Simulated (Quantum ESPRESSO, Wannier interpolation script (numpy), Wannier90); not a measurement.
# 1T MoI2 monolayer: anomalous Hall and Nernst conductivities from Wannier functions, part 3 of 3

How large a transverse current does the Berry curvature of 1T MoI2 monolayer drive, and how does it follow the filling?

Quantum ESPRESSO and Wannier90; PBE, plane waves, spinors with spin–orbit coupling; Wannier interpolation.

So far. Step 3 (Relaxation): Over 5 geometries the lattice constant goes from 4.017 to 4.016 Å and the thickness between the outer atoms from 3.21 to 3.22 Å; the total force ends at 0.0094 eV/Å. Step 4 (The state with spin–orbit coupling): The run ends ferromagnetic, in the typed pattern.

### Step 11. Berry-phase sums

Level of this step: Wannier interpolation of PBE plane-wave DFT on spinors with spin-orbit coupling, PseudoDojo norm-conserving fully relativistic potentials; rigid bands, intrinsic parts; majority spin along the axis (Wannier interpolation script (numpy)).

The Berry curvature peaks sharply where spin–orbit coupling splits states near the Fermi energy, so the sum is repeated on finer meshes, and a temperature smooths the occupation step.

A script takes Wannier90's subspace and gauge as they are, with no iterations of its own, and reads the exact spin matrices. Pairs of states closer than 0.02 eV are damped in the spin and orbital sums (the key broadening serves the optics alone). Meshes are rounded to multiples of the Wannier mesh, and the results are averaged over the point group, which imposes its zeros and equalities. The cell holds 16.4 Å along the normal, vacuum included. Logs give S/cm of that cell; tables and results give the sheet's conductance, and components with a current or field along the normal have no meaning. The axis is that of the majority spin, which the programs print as a positive magnetization.

berry.in

```
seed = w
model = wannier90
reduce_mesh = true
fermi_energy = 1.41196
temperature = 100
threads = 4
electrons = 20
moments = -0.000 -0.000 1.607  0.000 -0.000 0.006  0.000 -0.000 0.006
meshes = 48 48 1  100 100 1  152 152 1
outer_window = -13.74 17.11
frozen_window = -13.74 3.8
broadening = 0.2
plane = -0.5 -0.5 -0.0  1 0 0  0 1 0
plane_points = 61
node_window = 0.2
node_mesh = 14
```

The run is started by

```
> python berry.py berry.in
```

Log:

```text
Wannier interpolation of Berry-phase quantities

 bands 94, functions 28, k-points 16 (4 4 1), neighbours 8
 states in the outer window: 89 to 92; frozen: 26 to 27
 subspace: Omega_I = 41.5249 A^2 [...]; least singular value of the projections 1.79e-01; [...]; share on the trial orbitals 0.9491
 total spread 53.5215 A^2
   n      centre (A)                     spread (A^2)
   1    0.0000    0.0000    8.1900     3.4542
   2    0.0000    0.0000    8.1900     2.8029
   3    0.0000    0.0000    8.1900     1.4644
   4    0.0000    0.0000    8.1900     1.7374
   5    0.0000    0.0000    8.1900     1.5555
   6    0.0000    0.0000    8.1900     1.7393
[...]
sums are averaged over 12 operations of the point group (6 with time reversal)
 Fermi level of the model for 20 electrons at 100 K: 1.4203 eV (+8 meV from the typed one)
 model ready after 1 s

 anomalous Hall conductivity at the Fermi level (S/cm)
   mesh            T = 0: yz          zx          xy    |  T: yz          zx          xy       seconds   points summed
   48   48    1          0.0         0.0       -26.1  |         0.0         0.0       -25.1       1.0      2304
  100  100    1          0.0         0.0       -23.2  |         0.0         0.0       -25.1       0.5      1040
  152  152    1          0.0         0.0       -26.3  |         0.0         0.0       -25.3       0.9      2240
 mesh 48 48 1: spin Hall z:xy x:yz y:zx     -14.2      -2.1      -2.2; orbital    -441.4     -79.2     623.2; Nernst   0.000   0.000   0.045
 mesh 100 100 1: spin Hall z:xy x:yz y:zx     -14.1      -2.1      -2.2; orbital    -440.5     -79.2     623.2; Nernst   0.000   0.000   0.051
 mesh 152 152 1: spin Hall z:xy x:yz y:zx     -14.3      -2.1      -2.3; orbital    -441.1     -79.2     621.5; Nernst   0.000   0.000   0.052
 largest part removed by the averaging on the shifted mesh 48 48 1 (noise of model and mesh): ahc 0, shc 0, ohc 2

 at the Fermi level, T = 100 K: states below 20.000, density of states 1.087 /eV a cell
 anomalous Nernst conductivity yz zx xy (A/(m K)):     0.000     0.000     0.052
 plasma energies xx yy zz (eV):    1.368    1.368    0.000
 spin moment of the model (muB):    0.000    0.000    1.993
 orbital moment about the atoms (muB):   0.0000   0.0000   0.0460
 spin Hall conductivity ((hbar/e) S/cm); rows current, columns field
   x        -9.2        0.0        0.0
             0.0        9.2       -2.1
             0.0        2.3        0.0
   y         0.0        9.2        2.1
             9.2        0.0        0.0
            -2.3        0.0        0.0
   z         0.0      -14.3        0.0
            14.3        0.0        0.0
             0.0        0.0        0.0
 orbital (atom-centred) Hall conductivity ((hbar/e) S/cm); rows current, columns field
   x      -146.3        0.0        0.0
             0.0      146.3      -79.2
             0.0     -621.5        0.0
   y         0.0      146.3       79.2
           146.3        0.0        0.0
           621.5        0.0        0.0
   z         0.0     -441.1        0.0
           441.1        0.0        0.0
             0.0        0.0        0.0
[...]
curvature map on 61 x 61 points: largest |Omega| x y z (A^2)        0.2        0.2        7.6

 touching points of neighbouring bands within 0.2 eV: 0 found (0 s; the search isn't exhaustive)
    k (fractional)              lower band  E-EF (eV)  Chern number

 done after 5 s
```

Wall time 5.5 s (4 threads of Arm Neoverse V1, shared host); peak memory 0.15 GiB; 13 s of CPU time.

The model follows the run's bands within 1.5 eV of the Fermi energy to 27 meV r.m.s. and 108 meV at worst, inside the 50 and 400 meV that were set as limits.

On the meshes from coarse to fine the Hall conductance at 100 K reads -0.106, -0.106 and -0.107 e²/h. The value is small, and the last step changes it by about 9.9e-4.

On the meshes from coarse to fine the spin Hall component z:xy at 100 K reads -0.060, -0.060 and -0.060 (hbar/e) e²/h. The value is small, and the last step changes it by about 8.5e-4.

T = 100 K, mesh [152, 152, 1]. Table of anomalous Hall conductivity, xy by shift of the Fermi energy, zero at the neutral filling:

```tsv
shift of the Fermi energy (eV)	anomalous Hall conductivity, xy (e²/h)
-1.4	-0.660
-1.2	0.0270
-1.0	-0.006
-0.8	1.66
-0.6	0.212
-0.4	-0.016
-0.2	0.898
0.0	-0.107
0.2	-0.004
0.4	-0.066
0.6	-0.349
0.8	1.57
1.0	-0.65
1.2	0.484
1.4	0.448
```

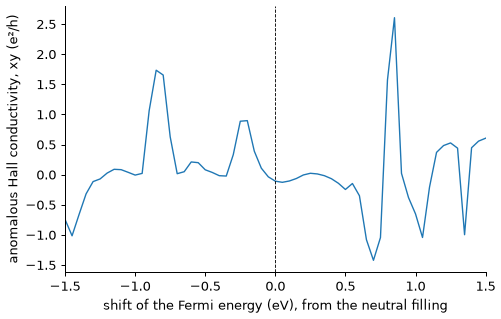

Anomalous Hall conductivity, xy against shift of the Fermi energy.

T = 100 K, mesh [152, 152, 1]. Spin Hall conductivity, z:xy against shift of the Fermi energy, zero at the neutral filling:

```tsv
shift of the Fermi energy (eV)	spin Hall conductivity, z:xy ((hbar/e) e²/h)
-1.4	0.323
-1.2	-0.0140
-1.0	0.005
-0.8	-0.854
-0.6	0.133
-0.4	-0.007
-0.2	0.416
0.0	-0.0600
0.2	-0.018
0.4	-0.05
0.6	-0.550
0.8	-1.16
1.0	0.337
1.2	-0.677
1.4	0.0500
```

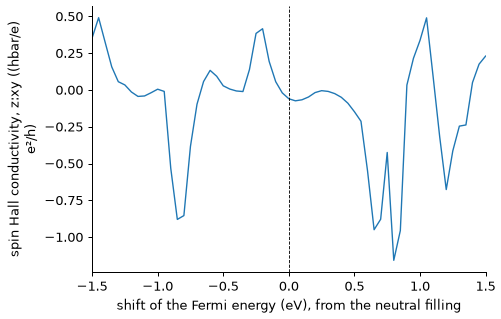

Spin Hall conductivity, z:xy, plotted against shift of the Fermi energy.

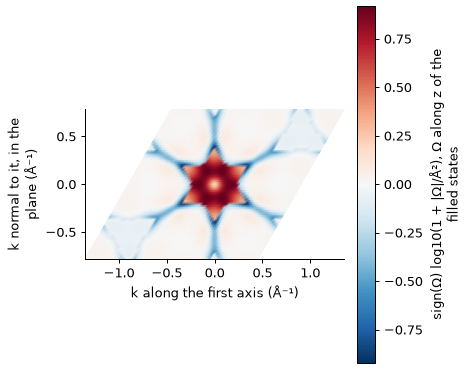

Sign(Ω) log10(1 + |Ω|/Å²), Ω along z of the filled states over k along [1.0, 0.0, 0.0] and k along [0.0, 1.0, 0.0].

### Step 12. Results

* state: ferromagnetic
* anomalous Hall conductivity at 100 K, σ_xy: -0.107 e²/h
* anomalous Nernst conductivity at 100 K: 0.086 nA/K, in doubt
* spin Hall conductivity z:xy (spin:current,field) at 100 K: -0.06 (hbar/e) e²/h
* Wannier functions: 28, miss along the path 27 meV r.m.s. near the Fermi energy

What this shows: At 100 K the intrinsic Hall conductivity of the sheet is -0.107 e²/h. The spin Hall conductivity z:xy is -0.06 (hbar/e) e²/h. In doubt: the Nernst value (not checked against a second model). A shift of the Fermi energy by ±0.1 eV moves the largest component between -0.126 and 0.109 e²/h, so doping, disorder or another functional can change it much. The curvature on the map reaches about 7.6 Å². In the results only the spin Hall component with the spin along the moments is given; where spin–orbit splittings are small, it also hangs on the damping of close pairs (0.02 eV here). Only the intrinsic part is computed; wherever there are carriers, scattering adds side-jump and skew parts of either sign. The typed magnetic state was kept; it was not shown to be the lowest, and a real sample may order otherwise. Without a Hubbard U, semilocal functionals describe the d shells of such compounds poorly.

[Logs and program files are shortened in this print: banners, set-up blocks, solver, clock and traceback lines can be left out without a mark of their own.]

[Logs are printed without paths, hosts, clocks, repeated set-up lines and the standing remarks that a program may print on its own settings, such as how far it seeks lower states.]

[Hosts, paths, dates, database ids (printed as entryN), source tags and the programs' standing remarks are cut or masked in the printed files.]

[Where a cell is said to come from a database of computed structures, the database is the Materials Project.]

[Lattice constants of own cells that a recipe calls measured were typed without a cited source.]

[This study's Quantum ESPRESSO runs used version 7.5.]
